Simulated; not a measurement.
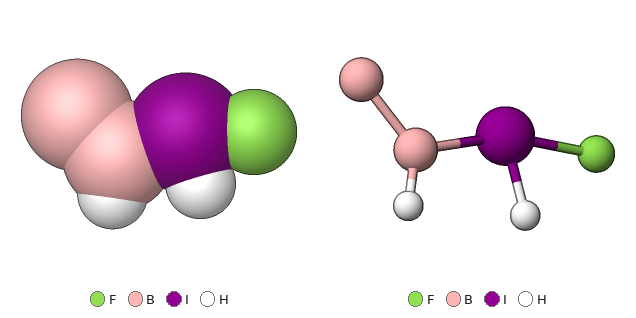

Two views of one molecule.

The computed structure is the end point of a PBE0-D4/def2-TZVP optimisation. No frequency run is at hand to confirm it as a minimum.

Question: Give the formula.

Answer: B₂FH₂I, 6 atoms: 2 boron, 1 fluorine, 2 hydrogen and 1 iodine.

Question: Which point group does it belong to?

Answer: Cs.

Question: Count the bonded pairs by element.

Answer: 1 B–B, 1 I–H, 1 F–I, 1 B–I, 1 B–H. Sticks follow a distance rule.

The parts below concern this one geometry. Atoms keep their numbers from picture to picture.

## Geometry

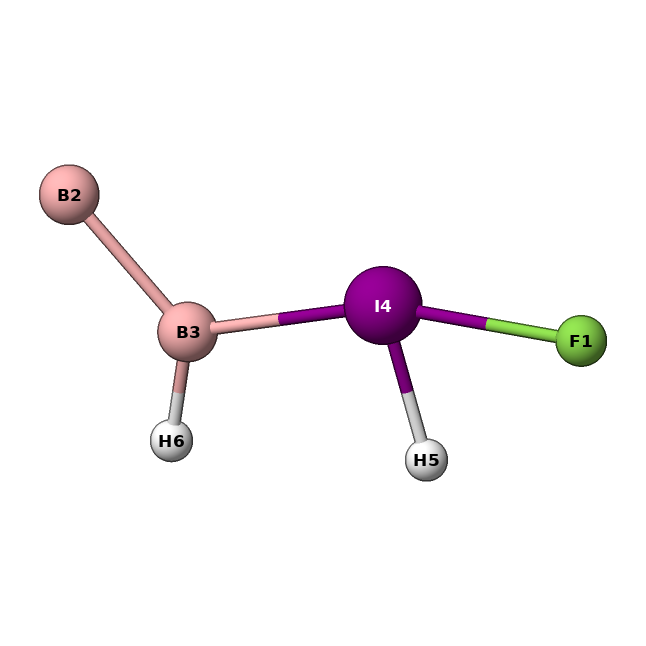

Numbered structure. No frequency run is at hand to confirm it as a minimum.

Give the bond lengths.

| bond | length (Å) |
| --- | --- |
| F1–I4 | 2.101 |
| B2–B3 | 1.752 |
| B3–I4 | 2.177 |
| B3–H6 | 1.195 |
| I4–H5 | 1.619 |

## Dipole moment

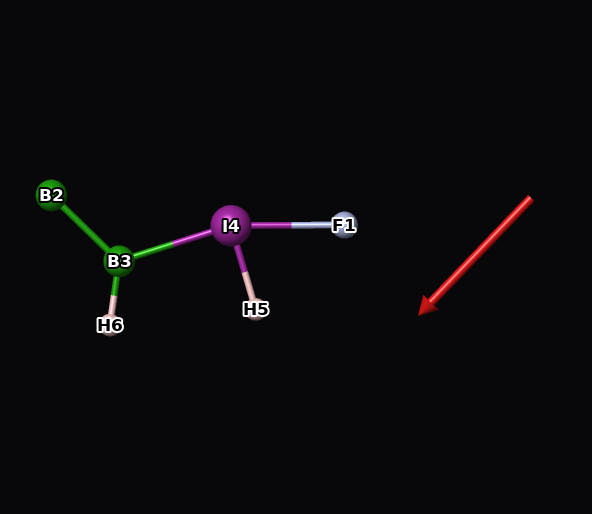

The arrow beside the molecule shows the direction of the dipole moment, from the negative to the positive end (its length means nothing). No frequency run is at hand to confirm it as a minimum. Properties computed with RKS PBE0-D4/def2-TZVP, core potentials on I.

Question: How large is the dipole moment?

Answer: 3.26 D; it points from the side of F1 to the side of H6 (the outermost atoms at the two ends).

## Charges

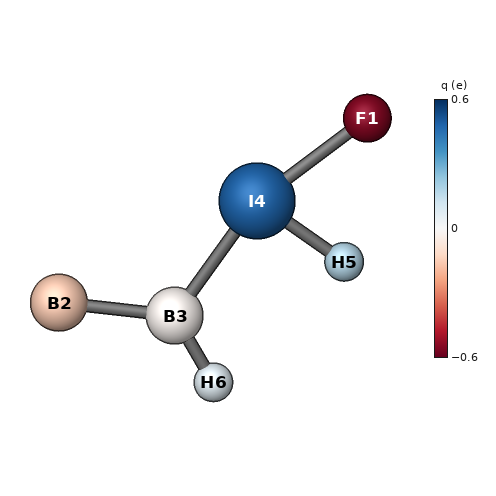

Atoms are coloured by their Mulliken charges. No frequency run is at hand to confirm it as a minimum. Level of theory: RKS PBE0-D4/def2-TZVP, core potentials on I.

Question: Which atom carries the highest charge (most positive or least negative)?

Answer: I4 (0.48 e).

Question: And the lowest?

Answer: F1 (−0.55 e).

List the Mulliken charges.

```csv
atom,value (e)
F1,−0.55
B2,−0.15
B3,−0.02
I4,0.48
H5,0.17
H6,0.07
```

## Electronic properties

No frequency run is at hand to confirm it as a minimum. Method: RKS PBE0-D4/def2-TZVPP, core potentials on I.

Question: Estimate the HOMO energy (Kohn–Sham orbital).

Answer: −6.32 eV.

Question: What is the LUMO energy (Kohn–Sham orbital)?

Answer: −4.33 eV.

Mulliken values depend strongly on the basis set and can even reverse the polarity of a bond.

Wall times with 6 atoms in the input: PBE0-D4/def2-TZVPP, 4.8 s; PBE0-D4/def2-TZVP, 54 s. They ran on 2 threads of Intel Xeon Platinum 8259CL. Launch command: `dft run in.yaml --threads 2 --pin off --events-out ev --progress --plain --max-ram 4352MiB`. Each time covers all that its run computed. The hosts were shared with other jobs. The program was a development build.
